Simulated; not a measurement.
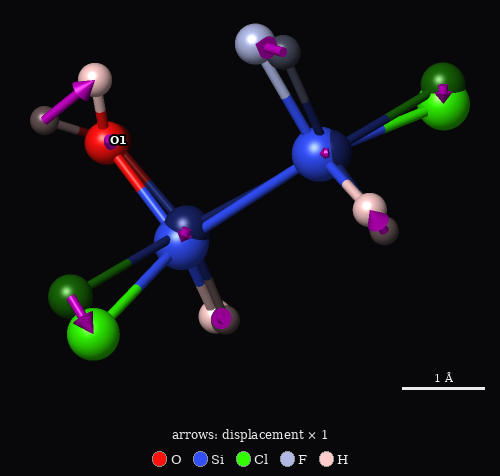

This is a relaxation of Si₂H₃OCl₂F (coarse preliminary run). The starting structure is drawn faded, the final one solid; purple arrows show the displacements, at their true length. The two geometries are superimposed by the best rigid fit.

A ball-and-stick model, seen at a tilt.

The start comes from a force field.

Computed with RKS PBE-D4/def2-SVP.

Input
```yaml
crystal:
  periodic: [false, false, false]
  atoms:
    - {symbol: O, position_ang: [0.331100, -1.750500, -1.013900]}
    - {symbol: Si, position_ang: [-0.160100, -0.162600, -0.898100]}
    - {symbol: Cl, position_ang: [1.267900, 0.837600, -2.026900]}
    - {symbol: Si, position_ang: [-0.280300, 0.681900, 1.236800]}
    - {symbol: F, position_ang: [1.153700, 0.467400, 2.011700]}
    - {symbol: Cl, position_ang: [-1.682600, -0.311200, 2.355200]}
    - {symbol: H, position_ang: [1.267000, -1.853300, -1.258100]}
    - {symbol: H, position_ang: [-1.438200, 0.026000, -1.621400]}
    - {symbol: H, position_ang: [-0.584700, 2.122400, 1.283600]}
basis:
  gaussian: {orbitals: def2-SVP}
hamiltonian: {xc: pbe, dispersion: d4}
relax: {f_tol: 0.03, max_steps: 200}
```

Which element moves most?

Answer. Hydrogen: up to 0.86 Å, against 0.55 Å for fluorine.

What did the optimiser do to the structure, and how much energy did it gain?

Answer. The atom that moves furthest after the best rigid fit is H7 (0.86 Å). Largest moves by element: H 0.86 Å, F 0.55 Å, Cl 0.54 Å, Si 0.19 Å, O 0.19 Å. Among the contacts that change: Si2–Si4 2.299 → 2.349 Å, Si4–Cl6 2.050 → 2.076 Å, Si4–H9 1.473 → 1.499 Å, Si2–Cl3 2.077 → 2.092 Å. Bond angles that change, for instance: O1–Si2–Cl3 102.6° → 112.6°, O1–Si2–Si4 115.5° → 105.9°, Si2–Si4–F5 110.1° → 101.9°. Among other motions, groups turn about O1–Si2 by about 60°, Si2–Si4 by about 20°. After 16 accepted moves (17 points after the start) the energy has fallen by 0.197 eV. The largest force component goes from 0.84 to 0.01 eV/Å. The line search rejected the trial step at point 6 of the run, counted from 0. The forces were under the threshold at step 13 (counted from 0), but the run went on from there. The run took of the order of 70 core-seconds on a shared host.

Hardware used: 4 threads of AMD EPYC 7B13. The machine was shared, and the program was a development build.
